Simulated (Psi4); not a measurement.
BH₃Br (charge −1): single-point calculation (part 2 of 2)

The same run, continued: BH₃Br, charge −1, multiplicity 3, SMILES [BH3-]Br; CCSD/def2-TZVP, UHF (Psi4 1.11). The geometry is that of the parent species in another charge or spin state. The geometry comes from this level: GFN2-xTB.

Geometry of the input (Å):
```
B  0.1055  -0.0473  0.1457
Br -1.0442  0.4678  -1.4413
H  1.2341  -0.2172  -0.2603
H  -0.3525  -1.0667  0.6130
H  0.0571  0.8634  0.9429
```

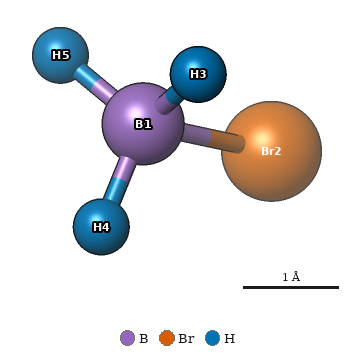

Figure 1. The structure (ball-and-stick view, seen at a tilt; atoms are numbered from 1 in the order of the input).

### What the program printed, continued
```
	IRREP	# MOs	# FZDC	# DOCC	# SOCC	# VIRT	# FZVR
	-----	-----	------	------	------	------	------
	 A	   97	    10	    11	    2	    74	    0
	Transforming integrals...
	IWL integrals will be deleted.
	(OO|OO)...
	Presorting SO-basis two-electron integrals.
	Sorting File: SO Ints (nn|nn) nbuckets = 1
	Constructing frozen core operators
	Starting AA/AB first half-transformation.
	Sorting AA/AB half-transformed integrals.
	Starting BB first half-transformation.
	Sorting BB half-transformed integrals.
	First half integral transformation complete.
	Starting AA second half-transformation.
	Starting AB second half-transformation.
	Starting BB second half-transformation.
	Two-electron integral transformation complete.
	(OO|OV)...
	Starting AA second half-transformation.
	Starting AB second half-transformation.
	Starting BB second half-transformation.
	Two-electron integral transformation complete.
	(OO|VV)...
	Starting AA second half-transformation.
	Starting AB second half-transformation.
	Starting BB second half-transformation.
	Two-electron integral transformation complete.
	(OV|OO)...
	Starting AA/AB first half-transformation.
	Sorting AA/AB half-transformed integrals.
	Starting BB first half-transformation.
	Sorting BB half-transformed integrals.
	First half integral transformation complete.
	Starting AA second half-transformation.
	Starting AB second half-transformation.
	Starting BB second half-transformation.
	Two-electron integral transformation complete.
	(OV|OV)...
	Starting AA second half-transformation.
	Starting AB second half-transformation.
	Starting BB second half-transformation.
	Two-electron integral transformation complete.
	(OV|VV)...
	Starting AA second half-transformation.
	Starting AB second half-transformation.
	Starting BB second half-transformation.
	Two-electron integral transformation complete.
	(VV|OO)...
	Starting AA/AB first half-transformation.
	Sorting AA/AB half-transformed integrals.
	Starting BB first half-transformation.
	Sorting BB half-transformed integrals.
	First half integral transformation complete.
	Starting AA second half-transformation.
	Starting AB second half-transformation.
	Starting BB second half-transformation.
	Two-electron integral transformation complete.
	(VV|OV)...
	Starting AA second half-transformation.
	Starting AB second half-transformation.
	Starting BB second half-transformation.
	Two-electron integral transformation complete.
	(VV|VV)...
	Starting AA second half-transformation.
	Starting AB second half-transformation.
	Starting BB second half-transformation.
	Two-electron integral transformation complete.
	Frozen core energy     =  -2484.72182988476243

	Size of irrep 0 of <AB|CD> integrals:      7.295 (MW) /     58.363 (MB)
	Total:                                     7.295 (MW) /     58.363 (MB)

	Size of irrep 0 of <ab|cd> integrals:      8.123 (MW) /     64.980 (MB)
	Total:                                     8.123 (MW) /     64.980 (MB)

	Size of irrep 0 of <Ab|Cd> integrals:     31.629 (MW) /    253.035 (MB)
	Total:                                    31.629 (MW) /    253.035 (MB)

	Size of irrep 0 of <IA|BC> integrals:      5.268 (MW) /     42.143 (MB)
	Total:                                     5.268 (MW) /     42.143 (MB)

	Size of irrep 0 of <ia|bc> integrals:      4.829 (MW) /     38.630 (MB)
	Total:                                     4.829 (MW) /     38.630 (MB)

	Size of irrep 0 of <Ia|Bc> integrals:      5.557 (MW) /     44.452 (MB)
	Total:                                     5.557 (MW) /     44.452 (MB)

	Size of irrep 0 of <iA|bC> integrals:      4.578 (MW) /     36.623 (MB)
	Total:                                     4.578 (MW) /     36.623 (MB)

	Size of irrep 0 of tIjAb amplitudes:       0.804 (MW) /      6.434 (MB)
	Total:                                     0.804 (MW) /      6.434 (MB)

	Nuclear Rep. energy          =     73.96930109107463
	SCF energy                   =  -2598.64252566508776
	One-electron energy          =   -339.99056326615141
	Two-electron (AA) energy     =     38.15876147919985
	Two-electron (BB) energy     =     31.03004306658318
	Two-electron (AB) energy     =     82.91176184898112
	Two-electron energy          =    152.10056639476414
	Reference energy             =  -2598.64252566507503

	total time  =         10 seconds =       0.17 minutes
            **************************
            *                        *
            *        CCENERGY        *
            *                        *
            **************************

    Nuclear Rep. energy (wfn)     =   73.969301091074627
    SCF energy          (wfn)     = -2598.642525665087760
    Reference energy    (file100) = -2598.642525665075027

    Input parameters:
    -----------------
    Wave function   =     CCSD
    Reference wfn   =     UHF
    Brueckner       =     No
    Memory (Mbytes) =     1600.0
    Maxiter         =    200
    R_Convergence   =     1.0e-07
    E_Convergence   =     1.0e-09
    Restart         =     Yes
    DIIS            =     Yes
    AO Basis        =     NONE
    ABCD            =     NEW
    Cache Level     =     2
    Cache Type      =     LRU
    Print Level     =     1
    Num. of threads =     1
    # Amps to Print =     10
    Print MP2 Amps? =     No
    Analyze T2 Amps =     No
    Print Pair Ener =     No
    Local CC        =     No
    SCS-MP2         =     False
    SCSN-MP2        =     False
    SCS-CCSD        =     False

MP2 correlation energy -0.4132799402462348
                Solving CC Amplitude Equations
                ------------------------------
  Iter             Energy              RMS        T1Diag      D1Diag    New D1Diag    D2Diag
  ----     ---------------------    ---------   ----------  ----------  ----------   --------
     0        -0.413279940246235    0.000e+00    0.000000    0.000000    0.000000    0.000000
     1        -0.426315550068217    1.086e-01    0.019319    0.000000    0.000000    0.000000
     2        -0.440708164249126    4.045e-02    0.026087    0.000000    0.000000    0.000000
     3        -0.443434790730139    3.911e-02    0.034131    0.000000    0.000000    0.000000
     4        -0.443362324088415    2.723e-02    0.049318    0.000000    0.000000    0.000000
     5        -0.443957537267022    1.535e-02    0.057690    0.000000    0.000000    0.000000
     6        -0.444460791744839    7.962e-03    0.062400    0.000000    0.000000    0.000000
     7        -0.444604209952655    4.915e-03    0.064033    0.000000    0.000000    0.000000
     8        -0.444725749291550    3.858e-03    0.065291    0.000000    0.000000    0.000000
     9        -0.444661663138365    3.463e-03    0.065763    0.000000    0.000000    0.000000
    10        -0.444615402174218    3.144e-03    0.068110    0.000000    0.000000    0.000000
    11        -0.444618333647467    1.831e-03    0.070981    0.000000    0.000000    0.000000
    12        -0.444583882222028    6.261e-04    0.071029    0.000000    0.000000    0.000000
    13        -0.444583484235766    2.565e-04    0.071292    0.000000    0.000000    0.000000
    14        -0.444566428391211    1.187e-04    0.071328    0.000000    0.000000    0.000000
    15        -0.444570824079579    4.743e-05    0.071358    0.000000    0.000000    0.000000
    16        -0.444571922772625    2.103e-05    0.071358    0.000000    0.000000    0.000000
    17        -0.444571907390331    8.143e-06    0.071358    0.000000    0.000000    0.000000
    18        -0.444571866222641    4.287e-06    0.071358    0.000000    0.000000    0.000000
    19        -0.444571806076886    2.122e-06    0.071358    0.000000    0.000000    0.000000
    20        -0.444571888512759    1.554e-06    0.071358    0.000000    0.000000    0.000000
    21        -0.444571876555302    1.243e-06    0.071358    0.000000    0.000000    0.000000
    22        -0.444571861833780    1.159e-06    0.071359    0.000000    0.000000    0.000000
    23        -0.444571860100280    1.128e-06    0.071359    0.000000    0.000000    0.000000
    24        -0.444571862313207    1.109e-06    0.071359    0.000000    0.000000    0.000000
    25        -0.444571873643645    1.095e-06    0.071359    0.000000    0.000000    0.000000
    26        -0.444571876532660    1.078e-06    0.071359    0.000000    0.000000    0.000000
    27        -0.444571856480671    1.039e-06    0.071359    0.000000    0.000000    0.000000
    28        -0.444571850829862    9.707e-07    0.071359    0.000000    0.000000    0.000000
    29        -0.444571843151577    8.875e-07    0.071358    0.000000    0.000000    0.000000
    30        -0.444571873675929    7.290e-07    0.071358    0.000000    0.000000    0.000000
    31        -0.444571874368800    5.281e-07    0.071358    0.000000    0.000000    0.000000
    32        -0.444571873198810    4.144e-07    0.071358    0.000000    0.000000    0.000000
    33        -0.444571872583251    2.996e-07    0.071359    0.000000    0.000000    0.000000
    34        -0.444571863423047    1.304e-07    0.071359    0.000000    0.000000    0.000000
    35        -0.444571865303001    5.145e-08    0.071359    0.000000    0.000000    0.000000
    36        -0.444571864462171    2.761e-08    0.071359    0.000000    0.000000    0.000000
    37        -0.444571864370674    1.180e-08    0.071359    0.000000    0.000000    0.000000

    Iterations converged.

    Largest TIA Amplitudes:
             12   0        -0.2396612234
             12   6        -0.0438483181
             12  16        -0.0306254269
              9   6         0.0165466933
              9   3        -0.0158287540
             12   9         0.0131309256
             12  11        -0.0128989631
              7   7         0.0112267032
              7   1        -0.0111274975
              9   0         0.0110072549

    Largest Tia Amplitudes:
              9   0        -0.2352205156
              9  10        -0.0283681198
              8   8         0.0205150118
              8   2        -0.0182269424
              8  11        -0.0143010854
              5  12        -0.0122210100
              8  18         0.0118589648
              8   3        -0.0104976962
              5  14        -0.0104338179
              7   3        -0.0093049853

    Largest TIJAB Amplitudes:
     12   9   6   3        -0.0204838357
     12   9   9   3         0.0178625267
     12  11   5   3         0.0173492911
     12  10   4   3         0.0168384923
      8   7  11  10        -0.0168172307
      8   7  12  11         0.0147274648
     12   9   3   0        -0.0139735384
     11  10  15  14         0.0134359748
     12   9   6   0         0.0123372859
     12  11  19  18         0.0106688120

    Largest Tijab Amplitudes:
      9   8   8   0         0.0383357585
      9   8  11   0        -0.0246577452
      9   8   2   0        -0.0237997116
     10   9  14   0         0.0173113687
     10   9  12   0        -0.0171897966
      9   7   9   0         0.0142100711
      9   6   1   0         0.0132965401
      9   8  18   0         0.0126982494
     10   9  17  16        -0.0117521711
     10   8  14   8         0.0113149803

    Largest TIjAb Amplitudes:
     12   9   0   0        -0.0569701806
     12   9   3   0         0.0438596198
      9   9   6   0        -0.0304676259
     10   9   1   0        -0.0294650133
     10   9  12   0        -0.0259165653
      9   8   6   8        -0.0251376835
     11   9  13   0        -0.0244207585
      7   9   7   0        -0.0244027982
      7   5  11   0        -0.0240631592
      8   7  11  12         0.0235814596

    SCF energy       (wfn)                    = -2598.642525665087760
    Reference energy (file100)                = -2598.642525665075027

    Opposite-spin MP2 correlation energy      =   -0.299927742825787
    Same-spin MP2 correlation energy          =   -0.113352197420448
    Singles MP2 correlation energy            =   -0.000000000000000
    MP2 correlation energy                    =   -0.413279940246235
      * MP2 total energy                      = -2599.055805605321439

    Opposite-spin CCSD correlation energy     =   -0.334286276943231
    Same-spin CCSD correlation energy         =   -0.110285587427444
    Singles CCSD correlation energy           =    0.000000000000001
    CCSD correlation energy                   =   -0.444571864370674
      * CCSD total energy                     = -2599.087097529445600

    Psi4 run time: 0:01:51.19
```

### Results in brief

| quantity | value |
| --- | --- |
| outcome | converged |
| total energy | −2599.087098 hartree |
| SCF energy | −2598.642526 hartree |
| MP2 energy | −2599.055806 hartree |
| CCSD energy | −2599.087098 hartree |
| correlation energy | −0.444572 hartree |
| basis functions | 97 |
| T1 diagnostic | 0.071 |
| ⟨S²⟩ | 2.017 |
| wall time | 1.9 min |
| peak memory | 0.74 GiB |

Also noted for this run: large T1; unbound anion.

Hardware used: one thread of Intel Xeon Platinum 8488C (Sapphire Rapids). The host was shared with other jobs.
